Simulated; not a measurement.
## Two runs on C$_{2}$H$_{6}$AlFO

System: C$_{2}$H$_{6}$AlFO, SMILES C[CH2][Al]([OH])[F].
Method of run A: RKS wB97M-V/def2-SVP.

The geometry comes from this level: PBE0-D4/def2-TZVP. Text and figures count atoms from 1; the logs count them from 0 in places.

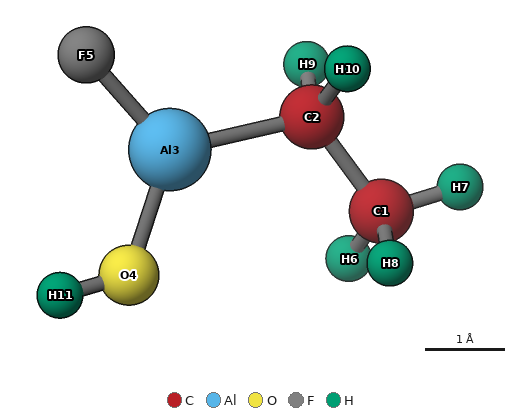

Fig. 1: The input geometry (ball-and-stick view, seen at a tilt; atoms are numbered from 1 in the order of the input). Sticks mark near contacts.

## Input, run A
```yaml
crystal:
  periodic: [false, false, false]
  atoms:
    - {symbol: C, position_ang: [-0.899708, 0.186682, -1.220807]}
    - {symbol: C, position_ang: [-0.558308, 0.711519, 0.173930]}
    - {symbol: Al, position_ang: [0.863775, -0.228360, 1.100572]}
    - {symbol: O, position_ang: [1.656495, -1.532424, 0.375190]}
    - {symbol: F, position_ang: [1.327646, 0.231512, 2.620375]}
    - {symbol: H, position_ang: [-1.218628, -0.857679, -1.192499]}
    - {symbol: H, position_ang: [-1.706414, 0.763481, -1.682270]}
    - {symbol: H, position_ang: [-0.038867, 0.232781, -1.891627]}
    - {symbol: H, position_ang: [-1.444207, 0.690935, 0.820586]}
    - {symbol: H, position_ang: [-0.278375, 1.771276, 0.128398]}
    - {symbol: H, position_ang: [2.362091, -2.026624, 0.788754]}
basis:
  gaussian: {orbitals: def2-SVP}
hamiltonian: {xc: {name: wB97M-V}}
output: {orbitals: {seedname: orbitals}}
```

Hardware: 4 CPU threads, shared host.

## Output (run A)
```
Functional definition: wB97M-V
  parameter omega = 0.3/bohr
  parameter cx = 0.15
  parameter cx01 = 1.007
  parameter cx10 = 0.259
  parameter css00 = 0.443
  parameter css04 = -1.437
  parameter css10 = -4.535
  parameter css20 = -3.390
  parameter css43 = 4.278
  parameter cos00 = 1.000
  parameter cos10 = 1.358
  parameter cos20 = 2.924
  parameter cos21 = -8.812
  parameter cos60 = -1.390
  parameter cos61 = 9.142
  parameter b = 6.0
  parameter c = 0.01
  gx(w, u) = 1 - cx + cx01*u + cx10*w
  gss(w, u) = css00 + css04*u^4 + css10*w + css20*w^2 + css43*w^4*u^3
  gos(w, u) = cos00 + cos10*w + (cos20 + cos21*u)*w^2 + (cos60 + cos61*u)*w^6
  exchange = spin_sum(e_x_unif_sr(omega)*gx(b97_w, b97_u_x)) + cx*exact_x_sr(omega) + exact_x_lr(omega)
  correlation = spin_sum(e_c_pw_mod_same_spin*gss(b97_w, b97_u_same))
      + integral(e_c_pw_mod_opposite_spin*gos(b97_w_opposite, b97_u_opposite)) + vv10(b, c)
1162 factors; their error is unknown
289 factors; integrals over basis functions are off by at most 8.2e-6 eV
mean field evaluation 1: about -13518.4889 eV, gradient 6.2e1 eV
mean field evaluation 2: about -13518.8741 eV, gradient 6.4e1 eV
mean field evaluation 4: about -13525.9089 eV, gradient 1.9e0 eV
mean field evaluation 8: about -13525.9196 eV, gradient 2.0e-1 eV
mean field evaluation 16: about -13525.9552 eV, gradient 1.0e-4 eV
mean field -13525.95517372 eV, -497.0696844126 hartree, gradient 3.2e-5 eV, S^2 0.000000; 0 other end points of the search recorded, 0 dependent functions left out
reference -13525.95522243 eV, -497.0696862025 hartree; 24, 24 occupied and 80, 80 virtual orbitals, 1162 factors
Total energy: -13525.95522243 eV, -497.0696862025 hartree
```

Run B used a changed input.

## The two runs side by side

| quantity | run A | run B |
| --- | --- | --- |
| outcome | converged | converged |
| total energy (hartree) | −497.069686 | −497.499722 |
| HOMO (eV) | −10.32 | −10.44 |
| LUMO (eV) | 1.55 | 0.73 |
| basis functions | 104 | 478 |
| wall time (shared host) | 7.5 s | 36 s |

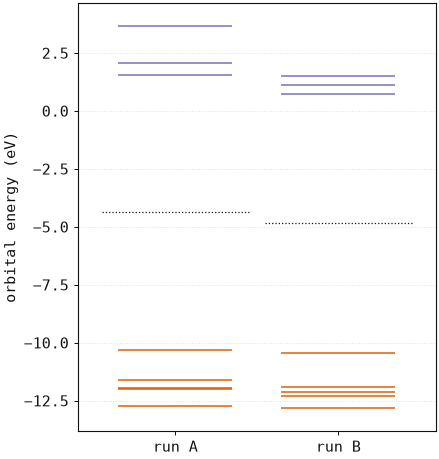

Fig. 2: The five highest filled and three lowest empty orbital energies of the two runs; the dotted lines part filled from empty levels. The HOMO–LUMO gap is 11.87 eV in run A and 11.17 eV in run B.

Which change of the input explains these differences?

The change (lines with − go, lines with + come):
```diff
-  gaussian: {orbitals: def2-SVP}
+  gaussian: {orbitals: "def2-QZVPP.json"}
```

The total energy of run B is 269.9 kcal/mol lower, which measures the change of settings and not a stability. The HOMO goes from −10.32 to −10.44 eV. The LUMO goes from 1.55 to 0.73 eV. The basis functions go from 104 to 478.

## Output (run B)
```
Functional definition: wB97M-V
  parameter omega = 0.3/bohr
  parameter cx = 0.15
  parameter cx01 = 1.007
  parameter cx10 = 0.259
  parameter css00 = 0.443
  parameter css04 = -1.437
  parameter css10 = -4.535
  parameter css20 = -3.390
  parameter css43 = 4.278
  parameter cos00 = 1.000
  parameter cos10 = 1.358
  parameter cos20 = 2.924
  parameter cos21 = -8.812
  parameter cos60 = -1.390
  parameter cos61 = 9.142
  parameter b = 6.0
  parameter c = 0.01
  gx(w, u) = 1 - cx + cx01*u + cx10*w
  gss(w, u) = css00 + css04*u^4 + css10*w + css20*w^2 + css43*w^4*u^3
  gos(w, u) = cos00 + cos10*w + (cos20 + cos21*u)*w^2 + (cos60 + cos61*u)*w^6
  exchange = spin_sum(e_x_unif_sr(omega)*gx(b97_w, b97_u_x)) + cx*exact_x_sr(omega) + exact_x_lr(omega)
  correlation = spin_sum(e_c_pw_mod_same_spin*gss(b97_w, b97_u_same))
      + integral(e_c_pw_mod_opposite_spin*gos(b97_w_opposite, b97_u_opposite)) + vv10(b, c)
1453 factors; their error is unknown
390 factors; integrals over basis functions are off by at most 9.9e-6 eV
mean field evaluation 1: about -13527.7804 eV, gradient 7.5e1 eV
mean field evaluation 2: about -13527.4241 eV, gradient 8.0e1 eV
mean field evaluation 4: about -13537.6407 eV, gradient 2.7e0 eV
mean field evaluation 8: about -13537.6585 eV, gradient 6.2e-2 eV
mean field evaluation 16: about -13537.6570 eV, gradient 3.7e-5 eV
mean field -13537.65701737 eV, -497.4997192350 hartree, gradient 3.7e-5 eV, S^2 0.000000; 0 other end points of the search recorded, 0 dependent functions left out
reference -13537.65708973 eV, -497.4997218940 hartree; 24, 24 occupied and 454, 454 virtual orbitals, 1453 factors
Total energy: -13537.65708973 eV, -497.4997218940 hartree
```
